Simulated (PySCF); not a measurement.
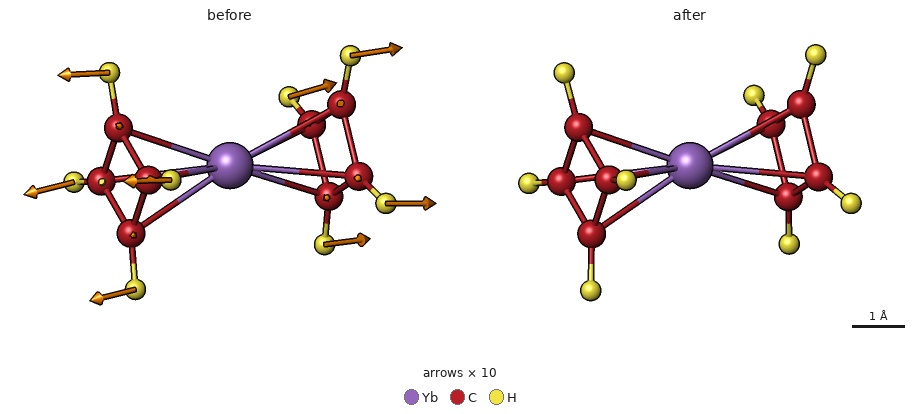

The structure of C8H8Yb (charge −1) before (left) and after (right) a relaxation, at one scale. The orange arrows give the displacements, magnified 10 times.

Style: ball-and-stick. Shown at a tilt.

Method: RKS BP86, Yb lcecp-1-SVP with ECP59, C def2-SVP, H def2-SVP; non-relativistic Hamiltonian with scalar-relativistic core potentials; density fitting (PySCF 2.14.0).

Input file:
```
mol = gto.M(atom='''
Yb     0.00000    -0.00000     0.00000
C      0.99490     0.26660     2.29720
C     -0.26660     0.99490     2.29720
C     -0.99490    -0.26660     2.29720
C      0.26660    -0.99490     2.29720
H      2.04780     0.54870     2.34720
H     -0.54870     2.04780     2.34720
H     -2.04780    -0.54870     2.34720
H      0.54870    -2.04780     2.34720
C      0.99490    -0.26660    -2.29720
C     -0.26660    -0.99490    -2.29720
C     -0.99490     0.26660    -2.29720
C      0.26660     0.99490    -2.29720
H      2.04780    -0.54870    -2.34720
H     -0.54870    -2.04780    -2.34720
H     -2.04780     0.54870    -2.34720
H      0.54870     2.04780    -2.34720''',
    basis={'Yb': 'lcecp-1-SVP', 'C': 'def2-SVP', 'H': 'def2-SVP'},
    ecp={'Yb': 'lcecp-1-SVP'},
    charge=-1, spin=0)
mf = dft.RKS(mol, xc='B88,P86')
mf.grids.atom_grid = (50, 194)  # f atoms: at least (60, 302), unpruned
mf = mf.density_fit()  # Yb AutoAux, C def2-universal-JKFIT, H def2-universal-JKFIT
mf.conv_tol = 1e-08; mf.max_cycle = 55
mf.kernel(dm0)
# quasi-Newton relaxation in Cartesian coordinates to a largest gradient under 0.00045 Eh/bohr, steps kept in the point group
```

Run as
```bash
OMP_NUM_THREADS=4 python run.py
```

Q: Summarise the run.

A: The largest moves after the best rigid fit, 0.11 Å, are those of 8 atoms (H6, H7, H8, H9 and others). Largest moves by element: H 0.11 Å, C 0.02 Å. Yb stays in place. Near-neighbour distances that change, for instance: C10–C11 1.457 → 1.472 Å, C10–H14 1.091 → 1.101 Å, Yb1–C10 2.518 → 2.513 Å. Bond angles that change, for instance: Yb1–C4–H8 116.8° → 123.2°. After 8 geometry steps the energy has fallen by 13.1 kJ/mol. Largest force component: 0.45 eV/Å at the start, 0.0016 eV/Å at the end. The run took 62 s on 4 threads of Arm Neoverse V2 (shared host), peak memory 2.4 GiB.

Limits of the set-up: the basis has no diffuse functions, which an anion needs.
